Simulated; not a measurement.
# Is the response still linear at 0.4 V/Å? Ag(111), 5 layers

The dipole of a slab grows in proportion to a weak field along its normal. Does the weak-field slope carry to a strong field?

Set-up. Plane waves with PAW datasets (the program's set soft_2), PBE; atoms held at bulk places, 18 Å of vacuum, dipole correction, cell area 7.24 Å², 24×24 k-points, smearing 0.1 eV. Without field the slab has no gap over 0.05 eV.

| run | field (V/Å) | dipole (e·Å) |
| --- | --- | --- |
| run 1 | −0.10 | −0.05109 |
| run 2 | −0.05 | −0.02554 |
| run 3 | 0.00 | 0.00000 |
| run 4 | 0.05 | 0.02554 |
| run 5 | 0.10 | 0.05109 |
| run 6 | 0.40 | ? |

**Question.** What value belongs in the row marked “?”, and how far can the other rows tell?

A least-squares line through the 5 rows shown has slope 0.510880 and intercept 0.000000; no row lies more than 0.00001 e·Å off it. A perfect conductor with that slope would be 180.95 × 0.51088 / 7.24 = 12.77 Å thick. At 0.40 it gives 0.510880 × 0.40 + 0.000000 = 0.20435 e·Å, beyond the rows fitted. Rounding and scatter of the rows alone allow about ±0.00002 e·Å there.

The run itself gives 0.20457 e·Å: a miss of +0.00022 e·Å. That is under 1 % of the induced dipole, so the response is still linear.

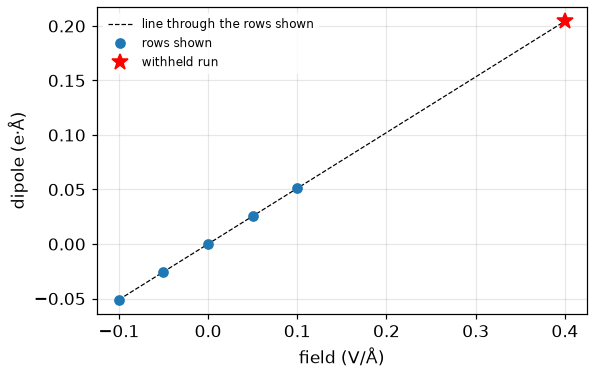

The fit and the withheld run.

Caveats: Ions are held, so this is the electronic response. Of the series that stay linear within 1 %, this collection keeps about one in seven, and it keeps all that bend.

Measured cost of this study's runs, whether or not they are used above (SCF, PBE, Ag, 5 atoms, k-mesh 24×24×1, cutoff 420 eV): 8 runs, 38 to 44 s each, on 4 threads of Arm Neoverse N1, shared host.
